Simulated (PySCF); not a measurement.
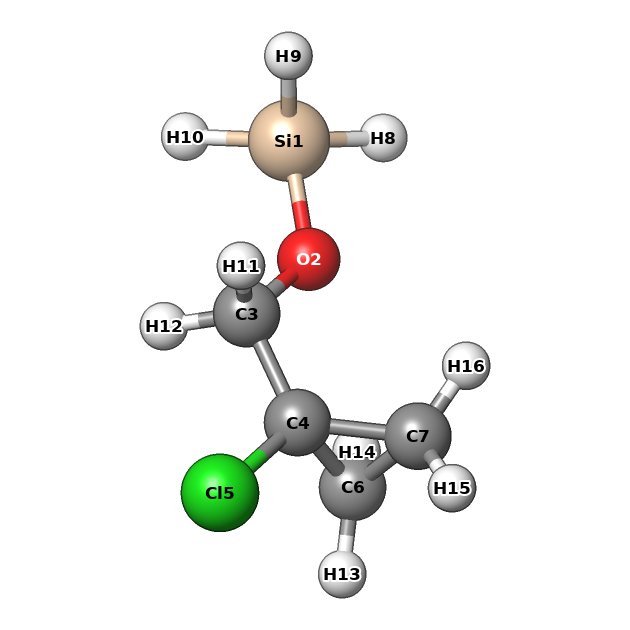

The computed structure is the end point of a GFN2-xTB optimisation. No frequency run is at hand to confirm it as a minimum. Method: B3LYP/pcJ-1 indirect spin-spin coupling, non-relativistic, gas phase (PySCF 2.14.0). Isotopes: 13C, 1H, 17O, 29Si.

Give the spin–spin coupling constants of these pairs, with the number of bonds between them: Si1/O2, Si1/H9, Si1/H10, Si1/H8, Si1/C3, Si1/C4, Si1/H11, Si1/H12.

| pair | bonds apart | J (Hz) |
| --- | --- | --- |
| Si1, O2 | 1 | −25.4 |
| Si1, H9 | 1 | −218.7 |
| Si1, H10 | 1 | −218.7 |
| Si1, H8 | 1 | −247.8 |
| Si1, C3 | 2 | 2.0 |
| Si1, C4 | 3 | −8.3 |
| Si1, H11 | 3 | −1.5 |
| Si1, H12 | 3 | −1.5 |

The geometry is semi-empirical. Around Si such bond lengths and angles can be off by a tenth of an ångström or more and by several degrees, and values that hang on the shape move with them.

Time and hardware: the B3LYP/pcJ-1 indirect spin-spin coupling run behind this (16 atoms in its input) took 2.9 min (wall time) on one thread of Arm Neoverse N1, with a peak memory of 1.2 GiB. The host was shared, so the time is rough.
